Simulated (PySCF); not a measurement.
C$_{6}$H$_{9}$FOSi (SMILES C#C/C(F)=C/[SiH2]OCC)

```xyz
18

C     4.8965   -1.2920   -0.0377
C     3.8819   -0.6811   -0.2385
C     2.6967    0.0460   -0.4906
F     2.8825    1.1527   -1.2582
C     1.4811   -0.2672   -0.0552
Si   -0.0182    0.7763   -0.4710
O    -1.1779   -0.1105    0.2309
C    -2.5496    0.1357    0.3043
C    -3.2416   -0.0577   -1.0371
H     5.7733   -1.8374    0.1487
H     1.3892   -1.1547    0.5508
H    -0.1862    0.9097   -1.9223
H     0.0659    2.1170    0.1216
H    -2.9544   -0.5683    1.0401
H    -2.7229    1.1562    0.6675
H    -4.3158    0.0558   -0.9205
H    -2.8810    0.6772   -1.7519
H    -3.0281   -1.0515   -1.4221
```

Geometry: GFN2-xTB.

Method: PBE0/pcSseg-1, SCF density, gas phase, non-relativistic in PySCF 2.14.0.

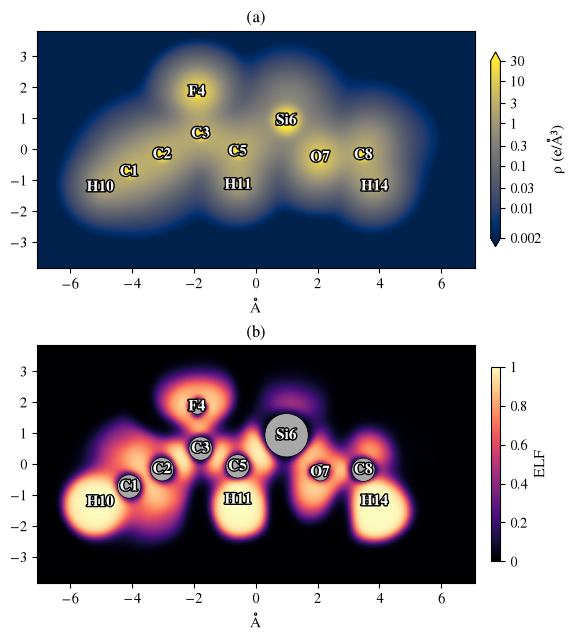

Figure 1. (a) total electron density; (b) ELF on the plane of atoms C3, C5 and H11. Grey discs cover the atomic cores in the ELF map.

> What do the fields say about this system?

- The plane passes through C, F, Si, O and H nuclei.
- C–C (1.20 Å): ρ is about 2.7 e/Å³ halfway; the ELF peaks at about 0.85 between the atoms (a short, multiple covalent bond).
- C–F (1.36 Å): ρ is about 2.2 e/Å³ halfway, with its minimum of 1.7 e/Å³ about 0.5 Å from C; the ELF peaks at about 0.85 between the atoms; a polar covalent bond.
- C–O (1.40 Å): the density is about 2.1 e/Å³ at the midpoint, with its minimum of 1.8 e/Å³ about 0.5 Å from C; the ELF peaks at about 0.90 between the atoms, as expected for a shared but strongly polarised pair.
- Si–O (1.62 Å): ρ is about 1.2 e/Å³ halfway; the ELF peaks at about 0.85 between the atoms: a short, strongly polar bond.
- C–Si (1.87 Å): the density is about 0.94 e/Å³ at the midpoint; the ELF peaks at about 0.95 between the atoms, as expected for a covalent bond.
- The ELF also peaks beside O7 and F4, away from the bonds: lone-pair regions.

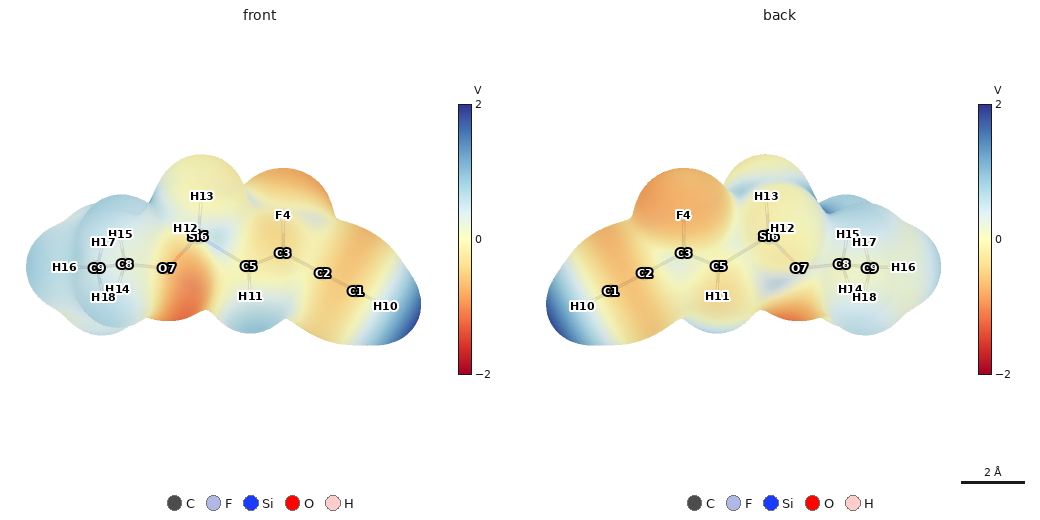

Figure 2. The molecular electrostatic potential painted on the density surface at 0.002 e/bohr³, seen from the front and from behind; the colour scale runs from red (negative) to blue (positive).

> Where is the surface potential most negative and most positive?

The most negative region (about −1.1 V, or −25 kcal/mol for a unit charge) lies over O7, the most positive (about +1.8 V, or +42 kcal/mol for a unit charge) over H10. O7 is a likely acceptor of a hydrogen bond.

Time and hardware: the PBE0/pcSseg-1 NMR shielding run behind this (18 atoms in its input) took 79 s on one thread of Arm Neoverse N1, with a peak memory of 0.86 GiB. The host was shared with other jobs, which can slow a run.
